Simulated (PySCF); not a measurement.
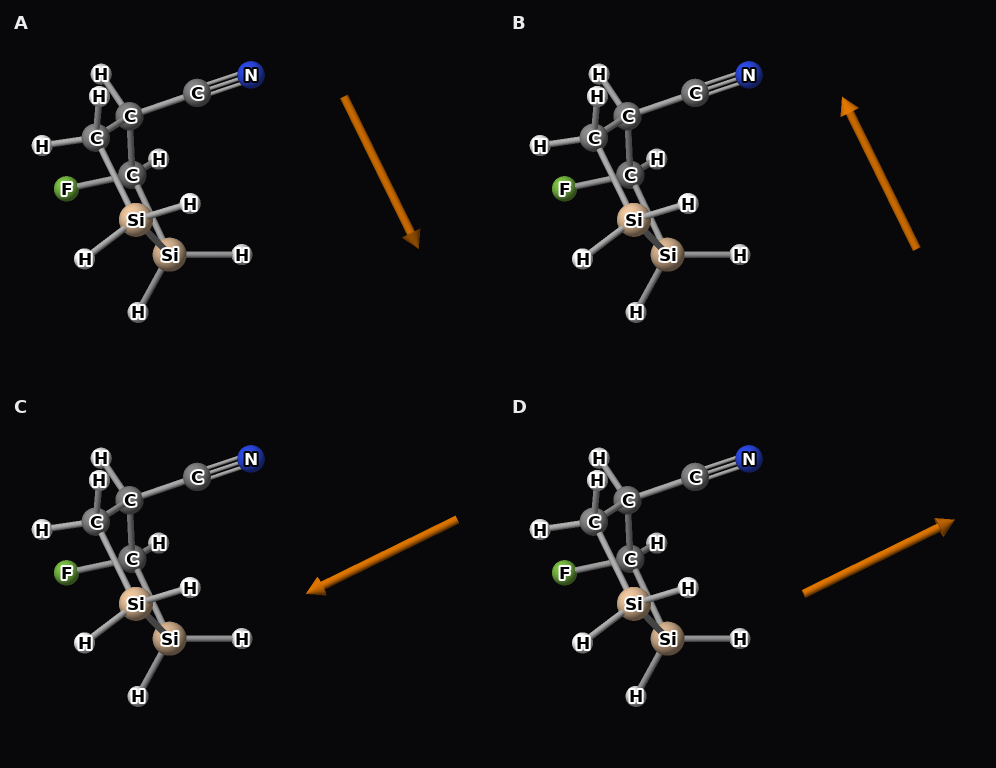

The same molecule four times, each with an arrow. Computed geometry: GFN2-xTB optimisation. No frequency run is at hand to confirm it as a minimum. Level of theory: PBE0/def2-SVPD, gas phase (PySCF 2.14.0).

### Which arrow points along the dipole moment, from the negative to the positive end?

C. The dipole moment is 2.33 D.

The geometry is semi-empirical. Around Si such bond lengths and angles can be off by a tenth of an ångström or more and by several degrees, and values that hang on the shape move with them.

The TDDFT PBE0/def2-SVPD run behind this (16 atoms in its input) took 28 s of wall time on one thread of AMD EPYC 9R45, with a peak memory of 1.1 GiB. The host was shared with other jobs.
